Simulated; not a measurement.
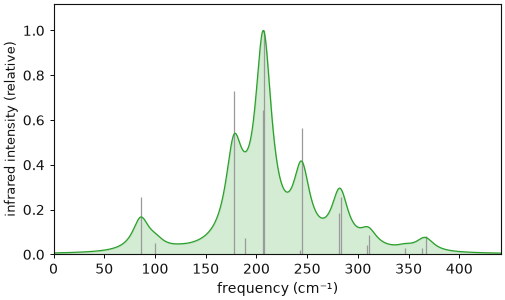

The plot gives the computed infrared spectrum of the zone-centre phonons for MgCd₃F₈, space group Cmmm (No. 65) (cell built by us, not taken from a database). Lines are broadened by Lorentzians of 20 cm⁻¹ full width; the spectrum is scaled to its strongest line. These are zero-field (TO) frequencies; inactive modes don't show. Modes with imaginary frequency are left out of the spectrum.

Starting cell:
```cif
data_structure
_symmetry_space_group_name_H-M 'P 1'
_symmetry_Int_Tables_number 1
_cell_length_a 6.4603
_cell_length_b 6.4603
_cell_length_c 3.7665
_cell_angle_alpha 90.000
_cell_angle_beta 90.000
_cell_angle_gamma 110.074
_cell_volume 147.65
loop_
_atom_site_label
_atom_site_type_symbol
_atom_site_fract_x
_atom_site_fract_y
_atom_site_fract_z
_atom_site_occupancy
Mg1 Mg 0.00000 0.00000 0.00000 1
F1 F 0.37510 0.62490 0.50000 1
F2 F 0.11649 0.88351 0.50000 1
Cd1 Cd 0.50000 0.00000 0.50000 1
F3 F 0.88497 0.64417 0.00000 1
F4 F 0.64417 0.88497 0.00000 1
Cd2 Cd 0.00000 0.50000 0.50000 1
F5 F 0.35583 0.11503 0.00000 1
F6 F 0.11503 0.35583 0.00000 1
Cd3 Cd 0.50000 0.50000 0.00000 1
F7 F 0.88351 0.11649 0.50000 1
F8 F 0.62490 0.37510 0.50000 1
```

Method: perturbation theory at the zone centre of a relaxed insulator, optical modes (intensities summed over a level), dielectric tensors and Born charges, a negative frequency is imaginary, spin-unpolarised plane waves. Level: PBEsol.

```
            setting   value
periodic directions       3
         potentials     PAW
        wave cutoff  420 eV
             k mesh   4×4×6
```

Which are the strongest infrared lines?

Answer. The strongest infrared line is at 207.2 cm⁻¹, followed by 177.8 (73 % of it), 206.4 (64 % of it) and 244.5 (57 % of it).

Note: empty bands loosely converged; reference bands not vouched for.

The computed values:

```
frequency (cm⁻¹)  infrared ((debye/Å)²/amu)
           -25.0                      0.028
            85.2                          0
            86.0                       4.24
            86.0                          0
            92.0                          0
            99.7                      0.015
           100.5                       0.86
           125.5                       0.06
           125.9                          0
           177.8                         12
           188.8                       1.24
           206.4                       10.6
           207.2                       16.5
           239.4                          0
           243.0                      0.309
           244.5                       9.32
           247.0                          0
           272.8                          0
           276.4                          0
           281.3                       3.03
           282.9                       4.21
           291.1                          0
           308.6                      0.713
           311.1                       1.46
           319.0                          0
           321.5                          0
           321.8                          0
           346.4                      0.448
           347.8                          0
           357.4                          0
           363.1                      0.508
           367.3                       1.32
           410.8                          0
```

Run time: the PBEsol phonon run behind this took 48 s of wall time on one NVIDIA H100 GPU, with 2 threads of AMD EPYC 7R13 (Zen 3). The host was shared with other jobs. The program was a development build.
